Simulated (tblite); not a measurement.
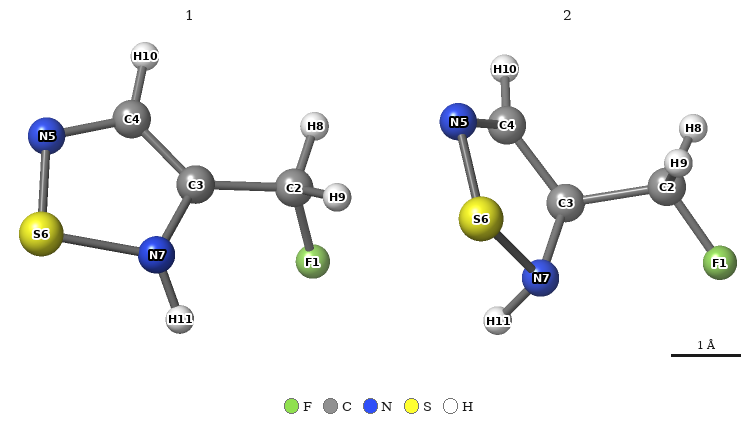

Two geometries of C$_{3}$H$_{4}$FN$_{2}$S (multiplicity 2), drawn at one scale. One is the start of a relaxation, the other its converged end. The picture is a ball-and-stick view, seen at a tilt.

All numbers below come from GFN2-xTB geometry optimisation, gas phase in tblite 0.8.0. 

Which one is relaxed?

Structure 1 is the relaxed one. The atom that moves furthest after the best rigid fit is H11 (1.24 Å). By element the largest moves are H 1.24 Å, S 1.17 Å, F 0.85 Å, N 0.76 Å, C 0.60 Å. Near-neighbour distances that change, for instance: N5–S6 1.736 → 1.630 Å, C4–N5 1.257 → 1.331 Å, C3–C4 1.433 → 1.371 Å, C4–H10 1.123 → 1.075 Å. Among the angles between lasting bonds that change: C2–C3–N7 106.6° → 119.9°, C2–C3–C4 116.7° → 129.6°, C3–N7–H11 108.7° → 120.4°. Over 64 geometry steps the energy falls by 166.1 kJ/mol.

The GFN2-xTB geometry optimisation behind this (11 atoms in its input) took 0.28 s of wall time on one thread of Arm Neoverse V2, with a peak memory of 0.18 GiB. The host was shared, so the time is rough.
